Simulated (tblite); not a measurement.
Frequency calculation, with input and output: C$_{3}$H$_{8}$Si (charge +1)

C$_{3}$H$_{8}$Si, charge +1, multiplicity 2, computed with GFN2-xTB harmonic vibrations, gas phase (tblite 0.8.0).

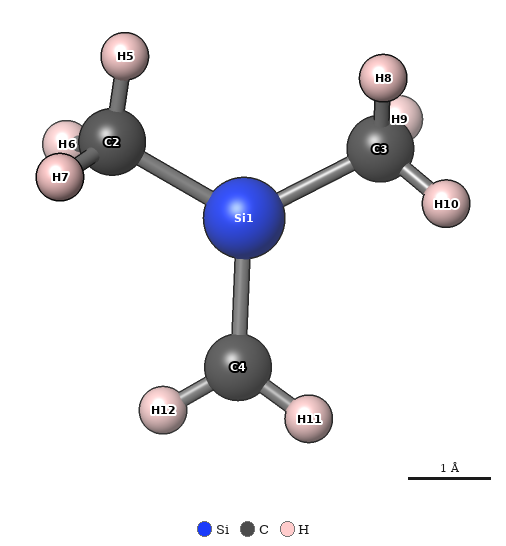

**Figure 1.** The input geometry (ball-and-stick view, seen on its broad side; atoms are numbered from 1 in the order of the input). Bond lengths as drawn: C–H 1.08 to 1.09 Å and C–Si 1.84 to 1.88 Å.

### Input
```
{"job": {"kind": "ir", "xc": "GFN2-xTB", "basis": "xTB"}, "charge": 1, "multiplicity": 2}
Si    -1.495560    -0.043356     0.144792
C     -1.622619    -0.935679    -1.501783
C     -1.322409    -0.941262     1.783216
C     -1.579259     1.790816     0.135225
H     -1.385952    -1.996287    -1.412295
H     -2.630858    -0.860629    -1.909759
H     -0.947245    -0.508346    -2.243480
H     -0.691782    -1.826448     1.693261
H     -2.291636    -1.276454     2.153199
H     -0.888321    -0.298926     2.550085
H     -1.302867     2.394351     0.987919
H     -1.908636     2.350771    -0.728755
```

The first line tells a small driver script what to run in tblite; the rest is the geometry in Å.

Launch command:
```bash
OMP_NUM_THREADS=1 python <driver script> task.json out
```

### Output
```
mode    cm-1     km/mol
  1     -30.0      0.01
  2      27.5      0.01
  3      75.1      1.10
  4     157.5      8.68
  5     160.4      9.00
  6     212.7      3.07
  7     620.7     57.09
  8     670.8      2.44
  9     704.7     17.78
 10     762.8      0.16
 11     796.2      4.22
 12     823.1     34.03
 13     832.0    125.86
 14     876.0    199.48
 15     934.9    159.36
 16    1326.0     39.61
 17    1349.2     88.52
 18    1355.1     13.28
 19    1397.8      8.52
 20    1399.9     13.94
 21    1405.1     11.60
 22    1405.6     12.10
 23    3001.8      8.84
 24    3002.8      4.56
 25    3004.1      5.01
 26    3006.0      5.03
 27    3011.5     23.36
 28    3012.1      9.12
 29    3047.6     40.17
 30    3089.8      4.60
ZPE 248.220  H(298)-E 271.789  G(298)-E 163.570 kJ/mol  S 362.97 J/(mol K)
```

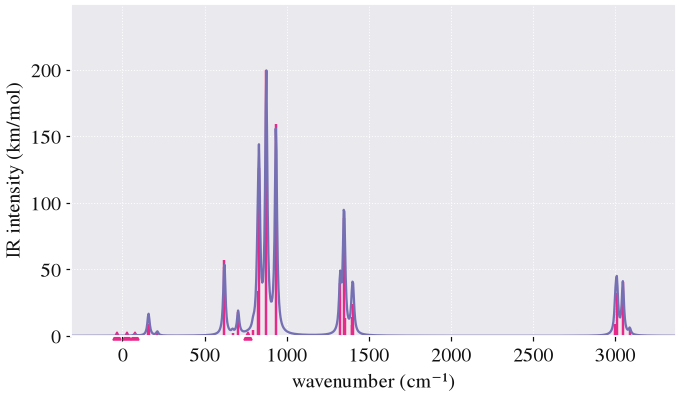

**Figure 2.** Harmonic infrared spectrum, unscaled: sticks (degenerate modes added up, dark ones marked on the axis) with a Lorentzian envelope of 16 cm⁻¹ full width, scaled to the tallest stick; imaginary modes are drawn at negative wavenumbers. 30 modes from 30i to 3090 cm⁻¹, 1 imaginary beyond 8i (30i cm⁻¹): not a clean minimum; so soft a mode can be a shallow saddle, an incomplete relaxation or noise of the force constants. The strongest line is at 876 cm⁻¹ (199 km/mol).

### Summary

| quantity | value |
| --- | --- |
| outcome | converged |
| total energy | −318.6183 eV |
| zero-point energy | 59.3260 kcal/mol |
| hardware | 1 CPU thread, shared host |
| peak memory | 0.85 GiB |

Timing: the GFN2-xTB harmonic vibrations run behind this (12 atoms in its input) took 0.23 s of wall time on one thread of Arm Neoverse V2. The machine was shared with other jobs, which can slow a run.
